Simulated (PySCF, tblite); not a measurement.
**tetrafluorogermane (GeF4): dynamics, then NMR shifts and electronic excitations on frames**

How do NMR shifts and electronic excitations of tetrafluorogermane (GeF4) (`[F][Ge]([F])([F])[F]`) change as the atoms move?

Programs: tblite 0.8.0 and PySCF 2.14.0, with density-fitted response routines of our own. Each step states its level of theory. These are calculated values for one molecule in the gas phase, unless marked as measured. Atoms count from 0, in the outputs and in this text.

### 1 Starting geometry

5 atoms, charge 0, multiplicity 1; geometry from: GFN2-xTB.

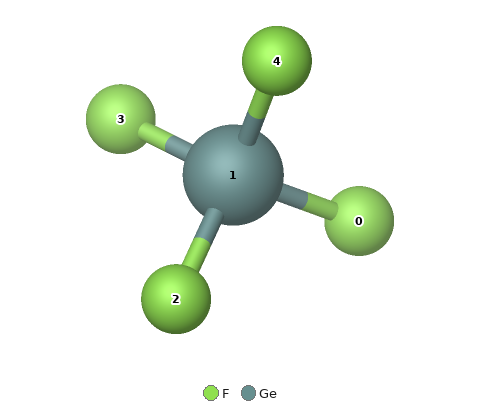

The starting geometry (fluorine green, germanium teal), atoms numbered; sticks join atoms by distance.

### 2 A short Langevin run with GFN2-xTB

What the job is given:

```
{"job": {"kind": "md", "xc": "GFN2-xTB", "basis": "xTB", "temperature": 300, "steps": 2000, "every": 50, "frames": 5}, "charge": 0, "multiplicity": 1}
F      1.313383     0.849011     0.595207
Ge     0.001741     0.000612    -0.003594
F      0.516204    -1.050496    -1.199151
F     -1.111444     1.072568    -0.644754
F     -0.711262    -0.868841     1.235106
```

Method: GFN2-xTB Langevin dynamics, gas phase.

Launch:

```bash
> OMP_NUM_THREADS=1 python probes_run.py task.json out
```

The driver reads the jobs from task.json and runs them one after another.

Log:

```text
t/fs     T/K      E/eV
    0.0   116.4   -571.32474
   25.0   266.2   -571.29770
   50.0   195.0   -571.19645
   75.0   270.5   -571.14683
  100.0   377.6   -571.26724
  125.0   254.2   -571.18067
  150.0   215.7   -571.18883
  175.0   407.8   -571.24314
  200.0   349.9   -571.24570
  225.0   269.0   -571.17106
  250.0   126.6   -571.15265
  275.0   216.0   -571.25842
  300.0   223.5   -571.27055
  325.0   313.1   -571.20025
  350.0   300.1   -571.22119
  375.0   157.9   -571.19184
  400.0   361.3   -571.22518
  425.0   358.5   -571.22650
  450.0   199.8   -571.15660
  475.0   253.8   -571.12489
  500.0   423.7   -571.16452
  525.0   670.1   -571.24175
  550.0   452.3   -571.24601
  575.0   485.3   -571.13638
  600.0   530.4   -571.15869
  625.0   524.3   -571.21866
  650.0   428.5   -571.11394
  675.0   340.4   -571.15518
  700.0   242.6   -571.17796
  725.0   387.3   -571.27883
  750.0   340.4   -571.28911
  775.0   122.2   -571.22693
  800.0    95.6   -571.21709
  825.0   194.1   -571.19761
  850.0   298.2   -571.19111
  875.0   431.4   -571.23159
  900.0   509.2   -571.22227
  925.0   364.0   -571.13488
  950.0   204.8   -571.03384
  975.0   532.9   -571.09256
 1000.0   420.3   -571.20327
```

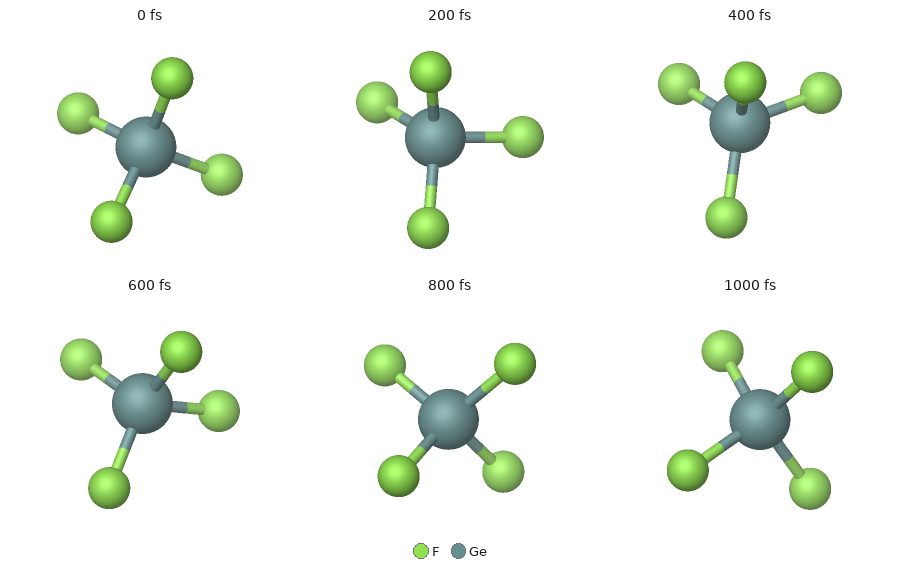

Frames of the run.

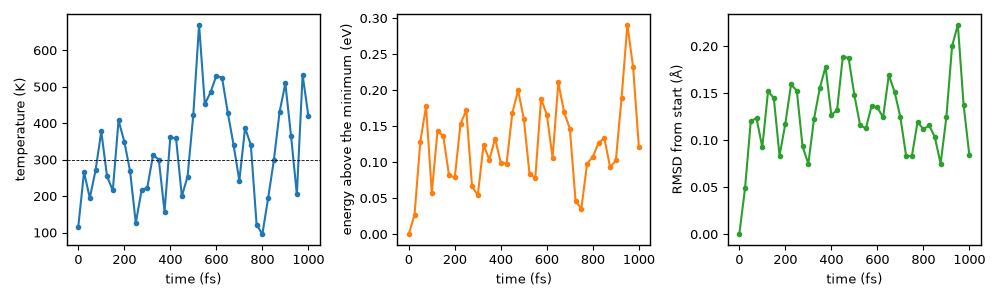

Temperature, potential energy and distance from the start.

Positions (Å) and forces (eV/Å) at 1000 fs:

```xyz
5

F     1.356    0.257   -0.808   -0.916   -0.444    0.231
Ge   -0.215   -0.493   -0.599    0.520    1.325   -1.684
F    -0.433   -1.387   -2.043    0.018    0.207    0.510
F    -1.442    0.685   -0.449    0.368   -0.288   -0.102
F    -0.354   -1.376    0.745    0.009   -0.800    1.045
```

### 3 Shielding tensors: 250 fs, PBE0/pcSseg-1

What the job is given:

```
{"job": {"kind": "nmr", "xc": "PBE0", "basis": "pcSseg-1", "pop": false}, "charge": 0, "multiplicity": 1}
F      0.694300     0.722900     0.952300
Ge    -0.178000    -0.089000    -0.246000
F      0.962500    -0.835900    -1.283000
F     -1.354200     1.126400    -0.793600
F     -1.304700    -1.214200     0.405000
```

Method: GIAO PBE0/pcSseg-1 NMR shielding, non-relativistic, gas phase.

Log:

```text
coarse grid: 28616 points
cycle   1  E = -2475.3842091171  dE = -2.661e-01  |g| = 1.406e+00  |ddm| = 2.556e+00
cycle   2  E = -2475.0191078260  dE =  3.651e-01  |g| = 2.152e+00  |ddm| = 2.095e+00
cycle   3  E = -2475.6208611757  dE = -6.018e-01  |g| = 1.341e-01  |ddm| = 1.347e+00
cycle   4  E = -2475.6225917611  dE = -1.731e-03  |g| = 7.328e-02  |ddm| = 8.262e-02
cycle   5  E = -2475.6231793359  dE = -5.876e-04  |g| = 2.168e-02  |ddm| = 3.767e-02
cycle   6  E = -2475.6232455023  dE = -6.617e-05  |g| = 2.106e-03  |ddm| = 1.059e-02
cycle   7  E = -2475.6232459801  dE = -4.778e-07  |g| = 4.906e-04  |ddm| = 9.490e-04
final grid: 59456 points
cycle   8  E = -2475.6233249981  dE = -8.036e-08  |g| = 7.795e-04  |ddm| = 8.554e-04
cycle   9  E = -2475.6233248497  dE =  1.485e-07  |g| = 1.278e-03  |ddm| = 9.951e-04
cycle  10  E = -2475.6233250879  dE = -2.382e-07  |g| = 3.413e-05  |ddm| = 6.072e-04
cycle  11  E = -2475.6233250880  dE = -1.437e-10  |g| = 1.456e-05  |ddm| = 2.845e-05
converged SCF energy = -2475.6233250880

GIAO shielding tensors (ppm)
atom      isotropic    diamagn.    paramagn.     s11        s22        s33       span
  0 F      325.974     474.933    -148.960    273.834    283.329    420.757    146.923
  1 Ge    1475.345    2754.263   -1278.918   1426.711   1479.708   1519.615     92.904
  2 F      320.405     473.664    -153.259    263.231    268.724    429.261    166.029
  3 F      291.158     474.186    -183.028    217.233    230.327    425.914    208.681
  4 F      314.982     474.498    -159.516    250.618    271.824    422.504    171.887
```

Wall time 21 s (1 thread, shared host).

The references, computed at this level on geometries of the same kind, shield at (ppm): ¹⁹F CFCl3 170.9, ⁷³Ge GeMe4 1331. Their shielding less the atom's gives the shift. The references are single molecules in the gas phase, so shifts against H2O, NH3, PH3, H3PO4 or CFCl3 are not on the usual liquid scales and can be off by tens of ppm. Each atom is listed at this fixed geometry, with no averaging over motion; a spectrum would average atoms that exchange fast.

```csv
atoms,environment,σ (ppm),δ (ppm)
F3,fluorine bonded to Ge,291.2,-120.2
F4,fluorine bonded to Ge,315.0,-144.0
F2,fluorine bonded to Ge,320.4,-149.5
F0,fluorine bonded to Ge,326.0,-155.0
Ge1,germanium bonded to 4 F,1475,-144
```

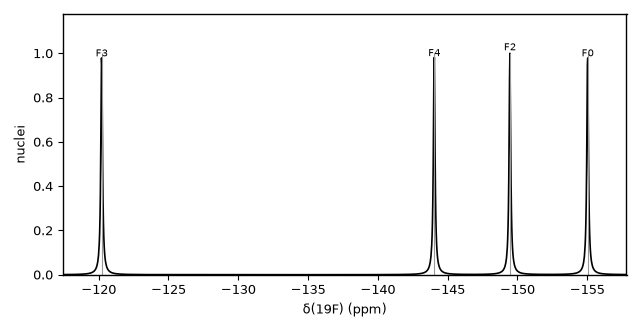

¹⁹F lines at the computed shifts, without couplings. Lines are broadened to a width of 0.14 ppm (Lorentzian).

Orbitals, density, ELF and potential are computed afterwards from the orbital file.

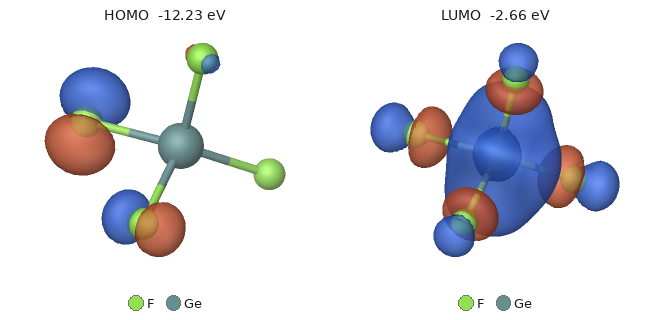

Frontier orbitals at PBE0/pcSseg-1; each surface holds 70 % of the orbital's density, blue and red mark the sign.

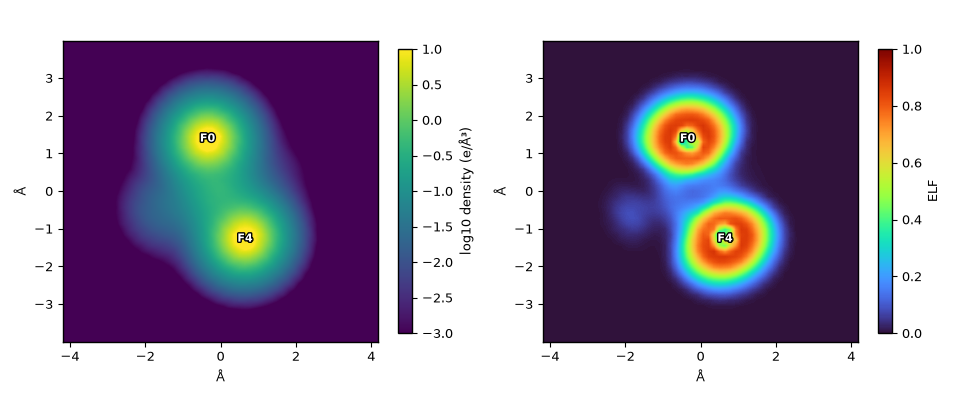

Density (left) and ELF (right) in a plane through or near 2 of the atoms.

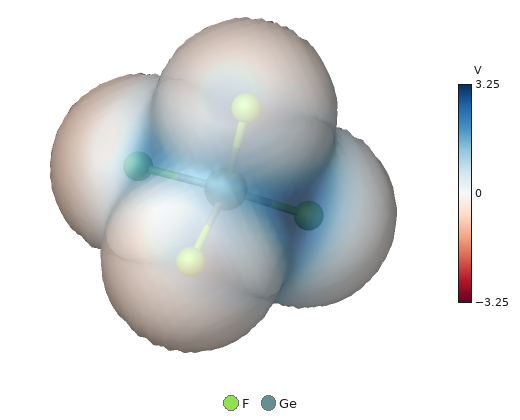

Electrostatic potential on the surface of density 0.002 e/bohr³; red is low, blue high. It runs from -0.66 V near F3 to 3.25 V near Ge1.

### 4 Excited states and response: 250 fs, PBE0/def2-SVPD

What the job is given:

```
{"job": {"kind": "uv", "xc": "PBE0", "basis": "def2-SVPD", "nstates": 5, "ntriplets": 0}, "charge": 0, "multiplicity": 1}
F      0.694300     0.722900     0.952300
Ge    -0.178000    -0.089000    -0.246000
F      0.962500    -0.835900    -1.283000
F     -1.354200     1.126400    -0.793600
F     -1.304700    -1.214200     0.405000
```

With the program's defaults for keys left out, this is: TDDFT PBE0/def2-SVPD, vertical, gas phase, core orbitals frozen in the response.

Log:

```text
coarse grid: 28616 points
cycle   1  E = -2475.1375494842  dE = -2.420e-01  |g| = 1.054e+00  |ddm| = 3.197e+00
cycle   2  E = -2474.8567515553  dE =  2.808e-01  |g| = 1.742e+00  |ddm| = 3.153e+00
cycle   3  E = -2475.3218301408  dE = -4.651e-01  |g| = 7.175e-02  |ddm| = 1.779e+00
cycle   4  E = -2475.3222282933  dE = -3.982e-04  |g| = 4.942e-02  |ddm| = 1.315e-01
cycle   5  E = -2475.3225837095  dE = -3.554e-04  |g| = 1.360e-02  |ddm| = 3.918e-02
cycle   6  E = -2475.3226120016  dE = -2.829e-05  |g| = 2.173e-03  |ddm| = 1.191e-02
cycle   7  E = -2475.3226126185  dE = -6.169e-07  |g| = 3.634e-04  |ddm| = 1.446e-03
final grid: 59456 points
cycle   8  E = -2475.3226340992  dE = -5.899e-08  |g| = 6.219e-04  |ddm| = 1.364e-03
cycle   9  E = -2475.3226339898  dE =  1.094e-07  |g| = 1.024e-03  |ddm| = 1.126e-03
cycle  10  E = -2475.3226341614  dE = -1.716e-07  |g| = 4.446e-05  |ddm| = 7.065e-04
cycle  11  E = -2475.3226341616  dE = -1.864e-10  |g| = 1.057e-05  |ddm| = 3.651e-05
converged SCF energy = -2475.3226341616

Static polarisability (au): isotropic 27.910, principal 26.274 27.438 30.019

Singlet excitations
state   eV       nm        f      main configurations
  1   7.6474    162.1   0.00879   H->L 0.97
  2   7.7965    159.0   0.00651   H-1->L 0.98
  3   8.2176    150.9   0.00108   H-2->L 0.96
  4   8.5814    144.5   0.03052   H-3->L 0.53, H-4->L 0.23, H-6->L 0.13
  5   8.6687    143.0   0.03397   H-4->L 0.40, H-6->L 0.34, H-5->L 0.23
```

Run time: 27 s. Hardware: 1 thread, shared host.

The orbitals next to the gap, with their largest atomic shares:

```csv
orbital,eV,atoms
HOMO−3,-13.14,"F3 38 %, F4 38 %, F0 13 %"
HOMO−2,-12.94,"F4 56 %, F0 31 %, F2 11 %"
HOMO−1,-12.58,"F3 76 %, F0 13 %, F4 7 %"
HOMO,-12.41,"F3 67 %, F4 28 %"
LUMO,-2.86,"Ge1 39 %, F2 19 %, F3 16 %"
LUMO+1,0.31,"Ge1 39 %, F2 17 %, F4 16 %"
LUMO+2,0.98,"Ge1 37 %, F2 18 %, F0 17 %"
```

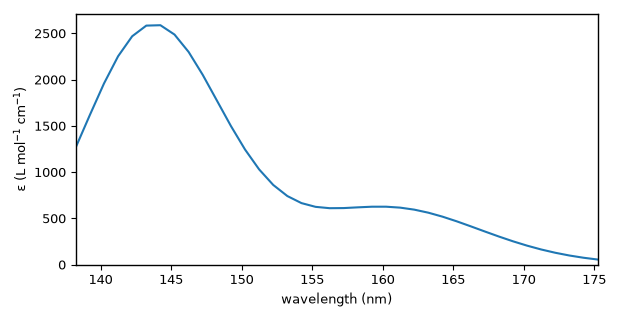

Absorption spectrum: each of the 5 states is a Gaussian band of 0.4 eV half-width at 1/e. Beyond the last state computed it falls off for lack of states.

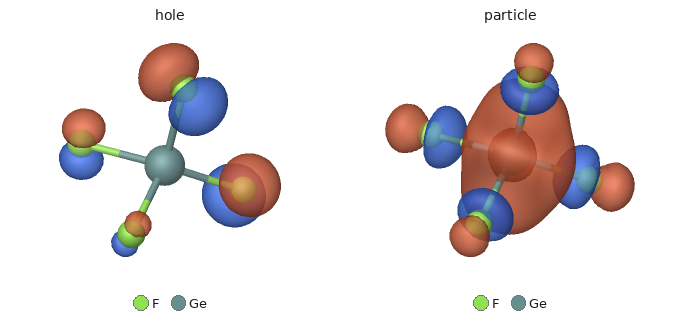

Leading natural transition orbitals of singlet state 5: the electron leaves the hole (left) for the particle orbital (right).

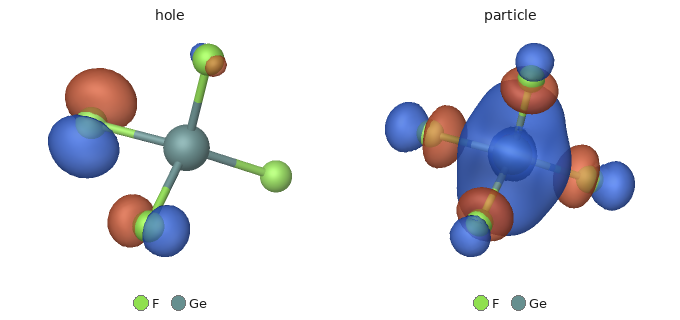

Leading natural transition orbitals of singlet state 1: the electron leaves the hole (left) for the particle orbital (right).

Ground-state properties from the same run:

```csv
property,computed
dipole moment (D),0.98
polarisability (Å³),4.14
HOMO–LUMO gap (eV),9.55
−ε(HOMO) (eV),12.41
```

### 5 Shielding tensors: 425 fs, PBE0/pcSseg-1

What the job is given:

```
{"job": {"kind": "nmr", "xc": "PBE0", "basis": "pcSseg-1", "pop": false}, "charge": 0, "multiplicity": 1}
F      0.476800     0.651600     0.913100
Ge    -0.283000    -0.228700    -0.322600
F      0.860100    -0.684500    -1.459200
F     -1.469800     0.959000    -0.800000
F     -0.884200    -1.703000     0.179300
```

With the program's defaults for keys left out, this is: GIAO PBE0/pcSseg-1 NMR shielding, non-relativistic, gas phase.

Log:

```text
coarse grid: 28616 points
cycle   1  E = -2475.3978527101  dE = -1.760e-01  |g| = 1.390e+00  |ddm| = 2.579e+00
cycle   2  E = -2475.0841064047  dE =  3.137e-01  |g| = 2.063e+00  |ddm| = 1.984e+00
cycle   3  E = -2475.6240535013  dE = -5.399e-01  |g| = 1.182e-01  |ddm| = 1.259e+00
cycle   4  E = -2475.6254273200  dE = -1.374e-03  |g| = 6.274e-02  |ddm| = 6.868e-02
cycle   5  E = -2475.6258412223  dE = -4.139e-04  |g| = 1.710e-02  |ddm| = 3.027e-02
cycle   6  E = -2475.6258824473  dE = -4.122e-05  |g| = 2.043e-03  |ddm| = 8.439e-03
cycle   7  E = -2475.6258829042  dE = -4.570e-07  |g| = 3.698e-04  |ddm| = 8.862e-04
final grid: 59456 points
cycle   8  E = -2475.6260769185  dE = -1.055e-07  |g| = 5.127e-04  |ddm| = 7.582e-04
cycle   9  E = -2475.6260768696  dE =  4.886e-08  |g| = 7.877e-04  |ddm| = 6.878e-04
cycle  10  E = -2475.6260769574  dE = -8.780e-08  |g| = 3.765e-05  |ddm| = 3.945e-04
cycle  11  E = -2475.6260769576  dE = -1.842e-10  |g| = 1.670e-05  |ddm| = 2.803e-05
converged SCF energy = -2475.6260769576

GIAO shielding tensors (ppm)
atom      isotropic    diamagn.    paramagn.     s11        s22        s33       span
  0 F      334.234     475.379    -141.145    281.551    297.038    424.113    142.561
  1 Ge    1464.909    2755.042   -1290.133   1426.406   1465.831   1502.491     76.086
  2 F      339.229     474.524    -135.295    294.542    299.507    423.637    129.095
  3 F      318.880     474.179    -155.299    253.519    272.091    431.031    177.512
  4 F      341.179     474.266    -133.087    296.339    302.856    424.341    128.002
```

Wall time 14 s (1 thread, shared host).

This run: δ F3 -147.9, F0 -163.3, F2 -168.3, F4 -170.2 ppm.

### 6 Ultraviolet spectrum: 425 fs, PBE0/def2-SVPD

What the job is given:

```
{"job": {"kind": "uv", "xc": "PBE0", "basis": "def2-SVPD", "nstates": 5, "ntriplets": 0}, "charge": 0, "multiplicity": 1}
F      0.476800     0.651600     0.913100
Ge    -0.283000    -0.228700    -0.322600
F      0.860100    -0.684500    -1.459200
F     -1.469800     0.959000    -0.800000
F     -0.884200    -1.703000     0.179300
```

Method: TDDFT PBE0/def2-SVPD, vertical, gas phase, core orbitals frozen in the response.

Log:

```text
coarse grid: 28616 points
cycle   1  E = -2475.1489667488  dE = -1.493e-01  |g| = 1.040e+00  |ddm| = 3.311e+00
cycle   2  E = -2474.9092421227  dE =  2.397e-01  |g| = 1.662e+00  |ddm| = 3.090e+00
cycle   3  E = -2475.3244702521  dE = -4.152e-01  |g| = 5.966e-02  |ddm| = 1.706e+00
cycle   4  E = -2475.3247793667  dE = -3.091e-04  |g| = 3.919e-02  |ddm| = 1.241e-01
cycle   5  E = -2475.3249918181  dE = -2.125e-04  |g| = 1.170e-02  |ddm| = 3.117e-02
cycle   6  E = -2475.3250132787  dE = -2.146e-05  |g| = 2.130e-03  |ddm| = 1.067e-02
cycle   7  E = -2475.3250138658  dE = -5.871e-07  |g| = 2.538e-04  |ddm| = 1.357e-03
final grid: 59456 points
cycle   8  E = -2475.3251804693  dE = -1.110e-07  |g| = 3.655e-04  |ddm| = 1.283e-03
cycle   9  E = -2475.3251804431  dE =  2.615e-08  |g| = 5.380e-04  |ddm| = 6.014e-04
cycle  10  E = -2475.3251804893  dE = -4.614e-08  |g| = 5.172e-05  |ddm| = 3.859e-04
cycle  11  E = -2475.3251804896  dE = -3.338e-10  |g| = 1.118e-05  |ddm| = 4.194e-05
converged SCF energy = -2475.3251804896

Static polarisability (au): isotropic 26.859, principal 25.685 26.193 28.698

Singlet excitations
state   eV       nm        f      main configurations
  1   8.3654    148.2   0.01002   H->L 0.96
  2   8.5662    144.7   0.00306   H-1->L 0.73, H-2->L 0.24
  3   8.7163    142.2   0.00055   H-2->L 0.73, H-1->L 0.24
  4   9.1440    135.6   0.04426   H-3->L 0.72, H-6->L 0.22
  5   9.2153    134.5   0.05244   H-4->L 0.74, H-6->L 0.10, H-7->L 0.08
```

Wall time 19 s (1 thread, shared host).

In short: HOMO -12.59 eV, LUMO -2.33 eV; lowest singlet 8.37 eV.

### 7 NMR shieldings: 625 fs, PBE0/pcSseg-1

What the job is given:

```
{"job": {"kind": "nmr", "xc": "PBE0", "basis": "pcSseg-1", "pop": false}, "charge": 0, "multiplicity": 1}
F      0.988700     0.497200    -0.059100
Ge    -0.220500    -0.491200    -0.750700
F      0.344600    -1.419500    -2.014700
F     -1.438100     0.569200    -1.272200
F     -0.522100    -1.699000     0.485800
```

With the program's defaults for keys left out, this is: GIAO PBE0/pcSseg-1 NMR shielding, non-relativistic, gas phase.

Log:

```text
coarse grid: 28616 points
cycle   1  E = -2475.3957219925  dE = -2.107e-01  |g| = 1.394e+00  |ddm| = 2.570e+00
cycle   2  E = -2475.0668660531  dE =  3.289e-01  |g| = 2.089e+00  |ddm| = 2.017e+00
cycle   3  E = -2475.6248383742  dE = -5.580e-01  |g| = 1.232e-01  |ddm| = 1.286e+00
cycle   4  E = -2475.6263304435  dE = -1.492e-03  |g| = 6.538e-02  |ddm| = 7.250e-02
cycle   5  E = -2475.6267824160  dE = -4.520e-04  |g| = 1.821e-02  |ddm| = 3.203e-02
cycle   6  E = -2475.6268289849  dE = -4.657e-05  |g| = 2.062e-03  |ddm| = 8.961e-03
cycle   7  E = -2475.6268294494  dE = -4.645e-07  |g| = 3.980e-04  |ddm| = 9.009e-04
final grid: 59456 points
cycle   8  E = -2475.6266870362  dE = -9.011e-08  |g| = 5.498e-04  |ddm| = 7.206e-04
cycle   9  E = -2475.6266869703  dE =  6.583e-08  |g| = 8.757e-04  |ddm| = 7.099e-04
cycle  10  E = -2475.6266870807  dE = -1.103e-07  |g| = 3.009e-05  |ddm| = 4.217e-04
cycle  11  E = -2475.6266870808  dE = -1.173e-10  |g| = 1.400e-05  |ddm| = 2.609e-05
converged SCF energy = -2475.6266870808

GIAO shielding tensors (ppm)
atom      isotropic    diamagn.    paramagn.     s11        s22        s33       span
  0 F      329.428     475.497    -146.069    275.996    287.061    425.227    149.231
  1 Ge    1468.875    2754.743   -1285.868   1430.158   1470.268   1506.198     76.039
  2 F      338.688     473.844    -135.156    292.404    302.027    421.632    129.229
  3 F      331.991     473.992    -142.002    280.068    287.618    428.287    148.218
  4 F      311.688     474.526    -162.838    252.929    253.306    428.829    175.900
```

Run time: 14 s. Hardware: 1 thread, shared host.

This run: δ F4 -140.7, F0 -158.5, F3 -161.0, F2 -167.7 ppm.

### 8 TDDFT and polarisability: 625 fs, PBE0/def2-SVPD

What the job is given:

```
{"job": {"kind": "uv", "xc": "PBE0", "basis": "def2-SVPD", "nstates": 5, "ntriplets": 0}, "charge": 0, "multiplicity": 1}
F      0.988700     0.497200    -0.059100
Ge    -0.220500    -0.491200    -0.750700
F      0.344600    -1.419500    -2.014700
F     -1.438100     0.569200    -1.272200
F     -0.522100    -1.699000     0.485800
```

Level: TDDFT PBE0/def2-SVPD, vertical, gas phase, core orbitals frozen in the response.

Log:

```text
coarse grid: 28616 points
cycle   1  E = -2475.1474666559  dE = -1.848e-01  |g| = 1.044e+00  |ddm| = 3.276e+00
cycle   2  E = -2474.8959212121  dE =  2.515e-01  |g| = 1.685e+00  |ddm| = 3.129e+00
cycle   3  E = -2475.3253082397  dE = -4.294e-01  |g| = 6.334e-02  |ddm| = 1.738e+00
cycle   4  E = -2475.3256471195  dE = -3.389e-04  |g| = 4.197e-02  |ddm| = 1.276e-01
cycle   5  E = -2475.3258936866  dE = -2.466e-04  |g| = 1.221e-02  |ddm| = 3.346e-02
cycle   6  E = -2475.3259168622  dE = -2.318e-05  |g| = 2.148e-03  |ddm| = 1.108e-02
cycle   7  E = -2475.3259174624  dE = -6.002e-07  |g| = 2.830e-04  |ddm| = 1.380e-03
final grid: 59456 points
cycle   8  E = -2475.3258149666  dE = -6.340e-08  |g| = 4.349e-04  |ddm| = 1.323e-03
cycle   9  E = -2475.3258149206  dE =  4.600e-08  |g| = 6.835e-04  |ddm| = 7.590e-04
cycle  10  E = -2475.3258149959  dE = -7.531e-08  |g| = 4.587e-05  |ddm| = 4.747e-04
cycle  11  E = -2475.3258149961  dE = -2.128e-10  |g| = 6.392e-06  |ddm| = 4.600e-05
converged SCF energy = -2475.3258149961

Static polarisability (au): isotropic 27.201, principal 25.862 26.927 28.813

Singlet excitations
state   eV       nm        f      main configurations
  1   8.1832    151.5   0.00733   H->L 0.97
  2   8.2828    149.7   0.00609   H-1->L 0.97
  3   8.5740    144.6   0.00511   H-2->L 0.95
  4   8.9212    139.0   0.03056   H-3->L 0.70, H-6->L 0.15, H-4->L 0.10
  5   9.1116    136.1   0.05749   H-5->L 0.58, H-6->L 0.25, H-3->L 0.10
```

Run time: 19 s. Hardware: 1 thread, shared host.

In short: HOMO -12.58 eV, LUMO -2.50 eV; lowest singlet 8.18 eV.

(Continued in part 2 of 2.)
